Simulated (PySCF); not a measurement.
# C5H6F2: core binding energies at several levels of theory

How much do the core binding energies of C5H6F2 (`FCCC1=C(F)C1`) depend on the level of theory, and what does each level cost?

The runs use PySCF 2.14.0, with density-fitted response routines of our own; the level of theory stands in each step. All values are computed, except where a source is named. Atoms count from 0, in the outputs and in this text.

**1. Starting geometry**

13 atoms, charge 0, multiplicity 1; geometry from: PBE0-D3(BJ)/def2-SVP.

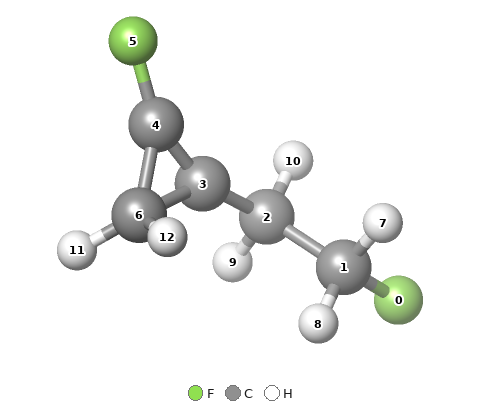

The starting geometry (fluorine green, carbon grey, hydrogen white), atoms numbered.

**2. Core holes by ΔSCF: SCAN, X2C**

The job: settings as JSON, then the geometry in Å.

```
{"job": {"kind": "xps"}, "charge": 0, "multiplicity": 1}
F     -2.999494    -0.266307    -0.036766
C     -1.731524     0.115912    -0.385882
C     -0.761895    -0.279312     0.713129
C      0.632447     0.040571     0.366871
C      1.788439     0.593241     0.517600
F      2.578174     1.350284     1.232744
C      1.731297    -0.239007    -0.688151
H     -1.717684     1.207758    -0.544427
H     -1.459840    -0.374397    -1.336399
H     -0.862563    -1.365209     0.884268
H     -1.043707     0.225831     1.649871
H      2.219273    -1.228845    -0.706953
H      1.660022     0.226603    -1.685908
```

With the program's defaults for keys left out, this is: delta-SCF UKS SCAN, pcX-2 on the ionised atom, pcseg-1 elsewhere, spin-free X2C.

Started as:

```sh
$ OMP_NUM_THREADS=1 python probes_run.py task.json out
```

The driver reads the jobs from task.json and runs them one after another.

The log of the run:

```text
ground state, core basis on atom 0 (F), 159 functions
  cycle   1  E = -393.72283170  |g| = 6.61e-01
  cycle   2  E = -393.62626563  |g| = 1.03e+00
  cycle   3  E = -393.79367499  |g| = 1.44e-01
  cycle   4  E = -393.79733802  |g| = 6.42e-02
  cycle   5  E = -393.79805446  |g| = 3.25e-02
  cycle   6  E = -393.79829954  |g| = 5.82e-03
  cycle   7  E = -393.79830676  |g| = 1.70e-03
  cycle   8  E = -393.79830720  |g| = 6.82e-04
  cycle   9  E = -393.79830666  |g| = 1.29e-04
  E(ground) = -393.80266838 Eh
hole in F 1s of atom 0
  cycle   1  E = -367.45291698  |g| = 2.58e+00
  cycle   2  E = -365.94288514  |g| = 2.54e+00
  cycle   3  E = -367.58957120  |g| = 1.15e+00
  cycle   4  E = -368.28958938  |g| = 3.52e-01
  cycle   5  E = -368.29455123  |g| = 2.90e-01
  cycle   6  E = -368.33184557  |g| = 1.20e-01
  cycle   7  E = -368.33842343  |g| = 3.23e-02
  cycle   8  E = -368.33877519  |g| = 9.08e-03
  cycle   9  E = -368.33879770  |g| = 3.84e-03
  cycle  10  E = -368.33880464  |g| = 6.61e-04
  cycle  11  E = -368.33880442  |g| = 3.92e-04
  E(ion) = -368.34975676 Eh   <S^2> = 0.7572   hole on atom = 1.000   binding energy = 692.609 eV
ground state, core basis on atom 1 (C), 159 functions
  cycle   1  E = -393.75567943  |g| = 8.69e-02
  cycle   2  E = -393.75430290  |g| = 1.14e-01
  cycle   3  E = -393.75627811  |g| = 2.19e-02
  cycle   4  E = -393.75631638  |g| = 1.36e-02
  cycle   5  E = -393.75636222  |g| = 2.15e-03
  cycle   6  E = -393.75636319  |g| = 2.87e-04
  E(ground) = -393.75892635 Eh
hole in C 1s of atom 1
  cycle   1  E = -382.42671665  |g| = 1.50e+00
  cycle   2  E = -379.53392652  |g| = 2.56e+00
  cycle   3  E = -382.53940820  |g| = 9.94e-01
  cycle   4  E = -382.90280539  |g| = 4.54e-01
  cycle   5  E = -382.96942307  |g| = 1.62e-01
  cycle   6  E = -382.97633725  |g| = 6.12e-02
  cycle   7  E = -382.97760448  |g| = 3.25e-02
  cycle   8  E = -382.97809352  |g| = 1.17e-02
  cycle   9  E = -382.97816832  |g| = 2.55e-03
  cycle  10  E = -382.97817385  |g| = 1.84e-03
  cycle  11  E = -382.97817366  |g| = 9.75e-04
  cycle  12  E = -382.97817501  |g| = 4.88e-04
  E(ion) = -382.98133120 Eh   <S^2> = 0.7725   hole on atom = 1.000   binding energy = 293.273 eV
ground state, core basis on atom 2 (C), 159 functions
  cycle   1  E = -393.75293461  |g| = 5.84e-02
  cycle   2  E = -393.75288761  |g| = 2.41e-02
  cycle   3  E = -393.75283833  |g| = 2.81e-02
  cycle   4  E = -393.75299930  |g| = 9.31e-03
  cycle   5  E = -393.75301985  |g| = 1.03e-03
  cycle   6  E = -393.75302096  |g| = 3.97e-04
  E(ground) = -393.75593890 Eh
hole in C 1s of atom 2
  cycle   1  E = -382.47506040  |g| = 1.51e+00
  cycle   2  E = -381.32919674  |g| = 2.11e+00
  cycle   3  E = -382.82912319  |g| = 6.51e-01
  cycle   4  E = -382.93258968  |g| = 4.69e-01
  cycle   5  E = -383.03513592  |g| = 8.86e-02
  cycle   6  E = -383.03737408  |g| = 5.12e-02
  cycle   7  E = -383.03831824  |g| = 1.29e-02
  cycle   8  E = -383.03838289  |g| = 5.15e-03
  cycle   9  E = -383.03839942  |g| = 2.05e-03
  cycle  10  E = -383.03840538  |g| = 1.74e-03
  cycle  11  E = -383.03841007  |g| = 7.91e-04
  cycle  12  E = -383.03841208  |g| = 5.79e-04
  cycle  13  E = -383.03841298  |g| = 3.46e-04
  E(ion) = -383.04102962 Eh   <S^2> = 0.7701   hole on atom = 1.000   binding energy = 291.568 eV
ground state, core basis on atom 3 (C), 159 functions
  cycle   1  E = -393.75616952  |g| = 5.96e-02
  cycle   2  E = -393.75601168  |g| = 3.31e-02
  cycle   3  E = -393.75584482  |g| = 4.19e-02
  cycle   4  E = -393.75625307  |g| = 9.13e-03
  cycle   5  E = -393.75627746  |g| = 9.30e-04
  cycle   6  E = -393.75627656  |g| = 3.33e-04
  E(ground) = -393.75987391 Eh
hole in C 1s of atom 3
  cycle   1  E = -382.48062779  |g| = 1.52e+00
  cycle   2  E = -381.22727963  |g| = 2.19e+00
  cycle   3  E = -382.89539328  |g| = 6.36e-01
  cycle   4  E = -383.00860857  |g| = 3.69e-01
  cycle   5  E = -383.05405111  |g| = 1.12e-01
  cycle   6  E = -383.05865483  |g| = 3.48e-02
  cycle   7  E = -383.05919540  |g| = 1.43e-02
  cycle   8  E = -383.05932386  |g| = 7.96e-03
  cycle   9  E = -383.05937791  |g| = 3.42e-03
  cycle  10  E = -383.05940494  |g| = 2.48e-03
  cycle  11  E = -383.05941230  |g| = 1.02e-03
  cycle  12  E = -383.05941235  |g| = 4.35e-04
  E(ion) = -383.06303415 Eh   <S^2> = 0.8020   hole on atom = 1.000   binding energy = 291.076 eV
ground state, core basis on atom 4 (C), 159 functions
  cycle   1  E = -393.75905474  |g| = 5.90e-02
  cycle   2  E = -393.75880453  |g| = 3.81e-02
  cycle   3  E = -393.75857062  |g| = 4.92e-02
  cycle   4  E = -393.75913033  |g| = 5.31e-03
  cycle   5  E = -393.75913611  |g| = 1.03e-03
  cycle   6  E = -393.75913651  |g| = 3.19e-04
  E(ground) = -393.76284617 Eh
hole in C 1s of atom 4
  cycle   1  E = -382.41463106  |g| = 1.52e+00
  cycle   2  E = -375.98775460  |g| = 3.56e+00
  cycle   3  E = -382.50241672  |g| = 1.14e+00
  cycle   4  E = -382.91884202  |g| = 4.58e-01
  cycle   5  E = -382.96102692  |g| = 2.76e-01
  cycle   6  E = -382.98420976  |g| = 1.18e-01
  cycle   7  E = -382.99019220  |g| = 3.05e-02
  cycle   8  E = -382.99065573  |g| = 1.02e-02
  cycle   9  E = -382.99075650  |g| = 5.50e-03
  cycle  10  E = -382.99079987  |g| = 3.94e-03
  cycle  11  E = -382.99083454  |g| = 1.89e-03
  cycle  12  E = -382.99084391  |g| = 7.77e-04
  cycle  13  E = -382.99084524  |g| = 6.86e-04
  cycle  14  E = -382.99084539  |g| = 2.13e-04
  E(ion) = -382.99449428 Eh   <S^2> = 0.8162   hole on atom = 1.000   binding energy = 293.022 eV
ground state, core basis on atom 5 (F), 159 functions
  cycle   1  E = -393.79851784  |g| = 1.21e-01
  cycle   2  E = -393.79691028  |g| = 1.04e-01
  cycle   3  E = -393.79728631  |g| = 8.88e-02
  cycle   4  E = -393.79882713  |g| = 1.77e-02
  cycle   5  E = -393.79889854  |g| = 8.21e-04
  cycle   6  E = -393.79889739  |g| = 3.61e-04
  E(ground) = -393.80331606 Eh
hole in F 1s of atom 5
  cycle   1  E = -367.39999517  |g| = 2.58e+00
  cycle   2  E = -364.76056243  |g| = 2.83e+00
  cycle   3  E = -365.87228068  |g| = 2.04e+00
  cycle   4  E = -368.23781223  |g| = 3.89e-01
  cycle   5  E = -368.24647613  |g| = 3.28e-01
  cycle   6  E = -368.29573024  |g| = 9.69e-02
  cycle   7  E = -368.29947054  |g| = 4.92e-02
  cycle   8  E = -368.30050316  |g| = 9.83e-03
  cycle   9  E = -368.30055010  |g| = 3.27e-03
  cycle  10  E = -368.30056875  |g| = 2.68e-03
  cycle  11  E = -368.30059000  |g| = 2.22e-03
  cycle  12  E = -368.30061623  |g| = 1.95e-03
  cycle  13  E = -368.30064886  |g| = 1.36e-03
  cycle  14  E = -368.30066678  |g| = 6.81e-04
  cycle  15  E = -368.30066755  |g| = 3.52e-04
  E(ion) = -368.31195892 Eh   <S^2> = 0.7705   hole on atom = 1.000   binding energy = 693.655 eV
ground state, core basis on atom 6 (C), 159 functions
  cycle   1  E = -393.75312471  |g| = 1.04e-01
  cycle   2  E = -393.75000738  |g| = 1.61e-01
  cycle   3  E = -393.75412059  |g| = 2.90e-02
  cycle   4  E = -393.75415764  |g| = 2.52e-02
  cycle   5  E = -393.75431615  |g| = 2.54e-03
  cycle   6  E = -393.75431686  |g| = 4.69e-04
  E(ground) = -393.75658113 Eh
hole in C 1s of atom 6
  cycle   1  E = -382.47880008  |g| = 1.51e+00
  cycle   2  E = -381.57020223  |g| = 1.99e+00
  cycle   3  E = -382.96745565  |g| = 4.51e-01
  cycle   4  E = -383.01421758  |g| = 3.12e-01
  cycle   5  E = -383.04371749  |g| = 8.34e-02
  cycle   6  E = -383.04574295  |g| = 3.80e-02
  cycle   7  E = -383.04637559  |g| = 1.71e-02
  cycle   8  E = -383.04651917  |g| = 6.03e-03
  cycle   9  E = -383.04654493  |g| = 1.86e-03
  cycle  10  E = -383.04655044  |g| = 1.17e-03
  cycle  11  E = -383.04655031  |g| = 3.91e-04
  E(ion) = -383.04890568 Eh   <S^2> = 0.7747   hole on atom = 1.000   binding energy = 291.371 eV
```

Wall time 57 s (1 thread of Arm Neoverse V1, shared host); peak memory 0.57 GiB.

The holes in one table. −ε is the ground-state orbital energy:

| hole | stands for | environment | ΔSCF (eV) | −ε (eV) | ⟨S²⟩ |
| --- | --- | --- | --- | --- | --- |
| F1s on F0 | F0 | fluorine on an sp3 carbon | 692.61 | 666.5 | 0.757 |
| C1s on C1 | C1 | sp3 CH2 bonded to F | 293.27 | 275.9 | 0.772 |
| C1s on C2 | C2 | allylic sp3 CH2 | 291.57 | 274.5 | 0.770 |
| C1s on C3 | C3 | fully substituted alkene carbon | 291.08 | 274.5 | 0.802 |
| C1s on C4 | C4 | fully substituted alkene carbon bonded to F | 293.02 | 276.3 | 0.816 |
| F1s on F5 | F5 | vinylic fluorine | 693.66 | 667.9 | 0.771 |
| C1s on C6 | C6 | three-membered-ring carbon | 291.37 | 274.5 | 0.775 |

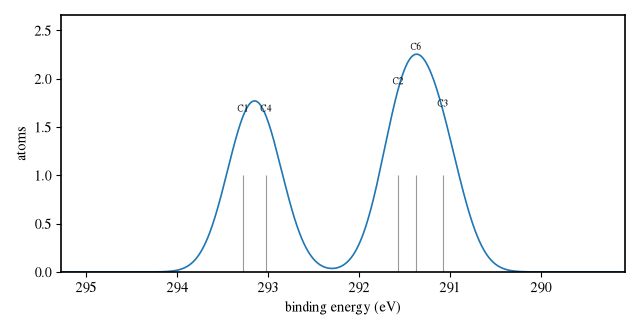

The C1s photoelectron lines, weighted by the number of atoms. Lines are broadened to a width of 0.60 eV (Gaussian).

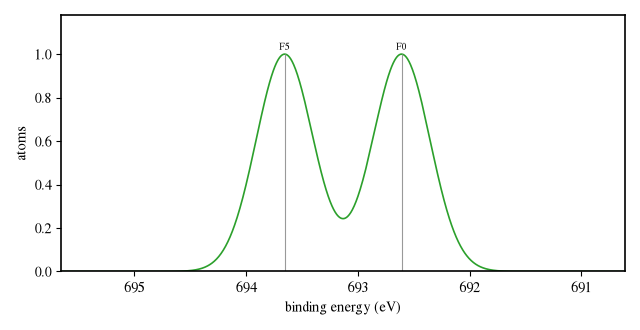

The F1s photoelectron lines, weighted by the number of atoms. Lines are broadened to a width of 0.60 eV (Gaussian).

**3. Core holes by ΔSCF: B3LYP, X2C**

Settings changed since step 2:

```diff
@@ -1,2 +1,2 @@
-{"job": {"kind": "xps"}, "charge": 0, "multiplicity": 1}
+{"job": {"kind": "xps", "xc": "B3LYP"}, "charge": 0, "multiplicity": 1}
 F     -2.999494    -0.266307    -0.036766
```

With the program's defaults for keys left out, this is: delta-SCF UKS B3LYP, pcX-2 on the ionised atom, pcseg-1 elsewhere, spin-free X2C.

The log of the run:

```text
ground state, core basis on atom 0 (F), 159 functions
  cycle   1  E = -393.89023389  |g| = 6.14e-01
  cycle   2  E = -393.82625119  |g| = 9.04e-01
  cycle   3  E = -393.95239287  |g| = 8.52e-02
  cycle   4  E = -393.95352745  |g| = 4.11e-02
  cycle   5  E = -393.95385617  |g| = 1.56e-02
  cycle   6  E = -393.95390702  |g| = 4.77e-03
  cycle   7  E = -393.95391211  |g| = 7.85e-04
  cycle   8  E = -393.95391297  |g| = 1.64e-04
  E(ground) = -393.95406034 Eh
hole in F 1s of atom 0
  cycle   1  E = -367.61814765  |g| = 2.60e+00
  cycle   2  E = -366.25395252  |g| = 2.55e+00
  cycle   3  E = -367.98289400  |g| = 9.85e-01
  cycle   4  E = -368.47914599  |g| = 2.98e-01
  cycle   5  E = -368.49699406  |g| = 1.77e-01
  cycle   6  E = -368.50930334  |g| = 7.89e-02
  cycle   7  E = -368.51207657  |g| = 1.81e-02
  cycle   8  E = -368.51219014  |g| = 4.83e-03
  cycle   9  E = -368.51219773  |g| = 1.54e-03
  cycle  10  E = -368.51219945  |g| = 2.93e-04
  E(ion) = -368.51223090 Eh   <S^2> = 0.7548   hole on atom = 1.000   binding energy = 692.307 eV
ground state, core basis on atom 1 (C), 159 functions
  cycle   1  E = -393.90561970  |g| = 6.49e-02
  cycle   2  E = -393.90500387  |g| = 7.98e-02
  cycle   3  E = -393.90602571  |g| = 1.27e-02
  cycle   4  E = -393.90604142  |g| = 7.58e-03
  cycle   5  E = -393.90605538  |g| = 7.86e-04
  cycle   6  E = -393.90605441  |g| = 1.26e-04
  E(ground) = -393.90633664 Eh
hole in C 1s of atom 1
  cycle   1  E = -382.57951642  |g| = 1.51e+00
  cycle   2  E = -379.90124214  |g| = 2.49e+00
  cycle   3  E = -382.81921262  |g| = 8.37e-01
  cycle   4  E = -383.06684833  |g| = 3.94e-01
  cycle   5  E = -383.11976408  |g| = 1.21e-01
  cycle   6  E = -383.12351765  |g| = 5.47e-02
  cycle   7  E = -383.12471853  |g| = 2.19e-02
  cycle   8  E = -383.12494962  |g| = 4.05e-03
  cycle   9  E = -383.12495878  |g| = 1.16e-03
  cycle  10  E = -383.12496054  |g| = 6.90e-04
  cycle  11  E = -383.12496050  |g| = 3.16e-04
  E(ion) = -383.12519884 Eh   <S^2> = 0.7613   hole on atom = 1.000   binding energy = 293.370 eV
ground state, core basis on atom 2 (C), 159 functions
  cycle   1  E = -393.90283849  |g| = 4.39e-02
  cycle   2  E = -393.90278306  |g| = 2.43e-02
  cycle   3  E = -393.90281143  |g| = 2.08e-02
  cycle   4  E = -393.90290223  |g| = 5.84e-03
  cycle   5  E = -393.90290993  |g| = 6.46e-04
  cycle   6  E = -393.90290991  |g| = 1.63e-04
  E(ground) = -393.90320475 Eh
hole in C 1s of atom 2
  cycle   1  E = -382.62999679  |g| = 1.52e+00
  cycle   2  E = -381.82699946  |g| = 1.93e+00
  cycle   3  E = -383.07115496  |g| = 4.93e-01
  cycle   4  E = -383.12362156  |g| = 3.63e-01
  cycle   5  E = -383.18398245  |g| = 4.78e-02
  cycle   6  E = -383.18476198  |g| = 2.43e-02
  cycle   7  E = -383.18499151  |g| = 5.78e-03
  cycle   8  E = -383.18500386  |g| = 1.54e-03
  cycle   9  E = -383.18500581  |g| = 6.68e-04
  cycle  10  E = -383.18500665  |g| = 4.50e-04
  E(ion) = -383.18525193 Eh   <S^2> = 0.7597   hole on atom = 1.000   binding energy = 291.650 eV
ground state, core basis on atom 3 (C), 159 functions
  cycle   1  E = -393.90586521  |g| = 4.54e-02
  cycle   2  E = -393.90577021  |g| = 2.92e-02
  cycle   3  E = -393.90584632  |g| = 2.26e-02
  cycle   4  E = -393.90595268  |g| = 6.80e-03
  cycle   5  E = -393.90596256  |g| = 6.42e-04
  cycle   6  E = -393.90596288  |g| = 1.29e-04
  E(ground) = -393.90627468 Eh
hole in C 1s of atom 3
  cycle   1  E = -382.63392242  |g| = 1.53e+00
  cycle   2  E = -381.62716504  |g| = 2.08e+00
  cycle   3  E = -383.10159859  |g| = 5.01e-01
  cycle   4  E = -383.17511379  |g| = 2.75e-01
  cycle   5  E = -383.20160701  |g| = 6.55e-02
  cycle   6  E = -383.20317422  |g| = 1.88e-02
  cycle   7  E = -383.20334398  |g| = 5.88e-03
  cycle   8  E = -383.20337150  |g| = 3.04e-03
  cycle   9  E = -383.20338467  |g| = 1.34e-03
  cycle  10  E = -383.20339011  |g| = 9.62e-04
  cycle  11  E = -383.20339027  |g| = 3.17e-04
  E(ion) = -383.20367794 Eh   <S^2> = 0.7727   hole on atom = 1.000   binding energy = 291.232 eV
ground state, core basis on atom 4 (C), 159 functions
  cycle   1  E = -393.90931186  |g| = 5.05e-02
  cycle   2  E = -393.90884145  |g| = 5.46e-02
  cycle   3  E = -393.90938679  |g| = 2.24e-02
  cycle   4  E = -393.90949420  |g| = 8.16e-03
  cycle   5  E = -393.90950831  |g| = 3.60e-04
  E(ground) = -393.90978366 Eh
hole in C 1s of atom 4
  cycle   1  E = -382.56947078  |g| = 1.52e+00
  cycle   2  E = -378.01575805  |g| = 3.07e+00
  cycle   3  E = -382.68168257  |g| = 1.06e+00
  cycle   4  E = -383.06534195  |g| = 4.33e-01
  cycle   5  E = -383.11794204  |g| = 2.22e-01
  cycle   6  E = -383.13378893  |g| = 8.69e-02
  cycle   7  E = -383.13663813  |g| = 1.87e-02
  cycle   8  E = -383.13678842  |g| = 6.67e-03
  cycle   9  E = -383.13682406  |g| = 2.34e-03
  cycle  10  E = -383.13683325  |g| = 1.52e-03
  cycle  11  E = -383.13683810  |g| = 6.08e-04
  cycle  12  E = -383.13683963  |g| = 1.57e-04
  E(ion) = -383.13707428 Eh   <S^2> = 0.7761   hole on atom = 1.000   binding energy = 293.140 eV
ground state, core basis on atom 5 (F), 159 functions
  cycle   1  E = -393.95402743  |g| = 8.63e-02
  cycle   2  E = -393.95359102  |g| = 6.77e-02
  cycle   3  E = -393.95399736  |g| = 4.16e-02
  cycle   4  E = -393.95424949  |g| = 8.16e-03
  cycle   5  E = -393.95426670  |g| = 6.03e-04
  cycle   6  E = -393.95426557  |g| = 1.62e-04
  E(ground) = -393.95409255 Eh
hole in F 1s of atom 5
  cycle   1  E = -367.56499377  |g| = 2.60e+00
  cycle   2  E = -366.93600831  |g| = 2.44e+00
  cycle   3  E = -368.03904629  |g| = 9.23e-01
  cycle   4  E = -368.32498267  |g| = 5.59e-01
  cycle   5  E = -368.47240577  |g| = 6.30e-02
  cycle   6  E = -368.47318344  |g| = 4.64e-02
  cycle   7  E = -368.47414496  |g| = 5.51e-03
  cycle   8  E = -368.47415734  |g| = 2.52e-03
  cycle   9  E = -368.47415958  |g| = 6.49e-04
  cycle  10  E = -368.47415952  |g| = 2.88e-04
  E(ion) = -368.47409907 Eh   <S^2> = 0.7555   hole on atom = 1.000   binding energy = 693.346 eV
ground state, core basis on atom 6 (C), 159 functions
  cycle   1  E = -393.90304622  |g| = 7.06e-02
  cycle   2  E = -393.90208900  |g| = 9.47e-02
  cycle   3  E = -393.90355337  |g| = 1.39e-02
  cycle   4  E = -393.90356526  |g| = 1.03e-02
  cycle   5  E = -393.90359183  |g| = 3.85e-04
  cycle   6  E = -393.90359095  |g| = 1.32e-04
  E(ground) = -393.90375202 Eh
hole in C 1s of atom 6
  cycle   1  E = -382.63213680  |g| = 1.51e+00
  cycle   2  E = -381.93570623  |g| = 1.88e+00
  cycle   3  E = -383.14493150  |g| = 3.46e-01
  cycle   4  E = -383.17840257  |g| = 2.01e-01
  cycle   5  E = -383.19092296  |g| = 4.49e-02
  cycle   6  E = -383.19159729  |g| = 1.40e-02
  cycle   7  E = -383.19169256  |g| = 4.93e-03
  cycle   8  E = -383.19170339  |g| = 2.26e-03
  cycle   9  E = -383.19170755  |g| = 6.33e-04
  cycle  10  E = -383.19170818  |g| = 3.06e-04
  E(ion) = -383.19187808 Eh   <S^2> = 0.7618   hole on atom = 1.000   binding energy = 291.485 eV
```

Wall time 68 s (1 thread of Arm Neoverse V1, shared host); peak memory 0.62 GiB.

Binding energies by hole, beside the orbital energy of the ground state; the difference holds orbital relaxation and, for a density functional, its self-interaction error:

| hole | stands for | environment | ΔSCF (eV) | −ε (eV) | ⟨S²⟩ |
| --- | --- | --- | --- | --- | --- |
| F1s on F0 | F0 | fluorine on an sp3 carbon | 692.31 | 671.9 | 0.755 |
| C1s on C1 | C1 | sp3 CH2 bonded to F | 293.37 | 279.3 | 0.761 |
| C1s on C2 | C2 | allylic sp3 CH2 | 291.65 | 277.8 | 0.760 |
| C1s on C3 | C3 | fully substituted alkene carbon | 291.23 | 277.8 | 0.773 |
| C1s on C4 | C4 | fully substituted alkene carbon bonded to F | 293.14 | 279.7 | 0.776 |
| F1s on F5 | F5 | vinylic fluorine | 693.35 | 673.4 | 0.756 |
| C1s on C6 | C6 | three-membered-ring carbon | 291.48 | 277.8 | 0.762 |

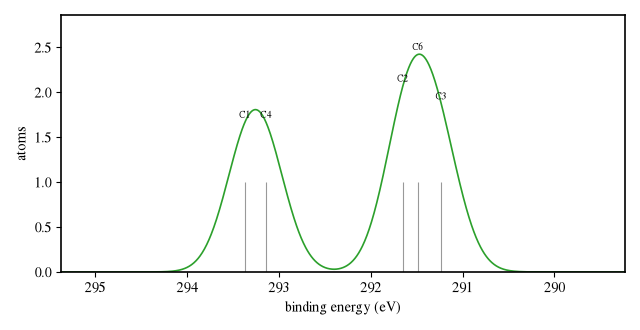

The C1s photoelectron lines, weighted by the number of atoms. Lines are broadened to a width of 0.60 eV (Gaussian).

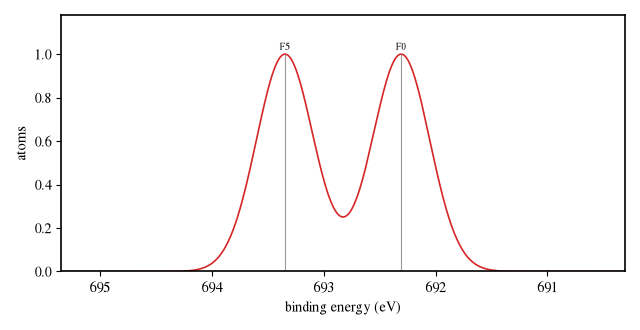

The F1s photoelectron lines, weighted by the number of atoms. Lines are broadened to a width of 0.60 eV (Gaussian).

(Part 1 of 4 ends here.)
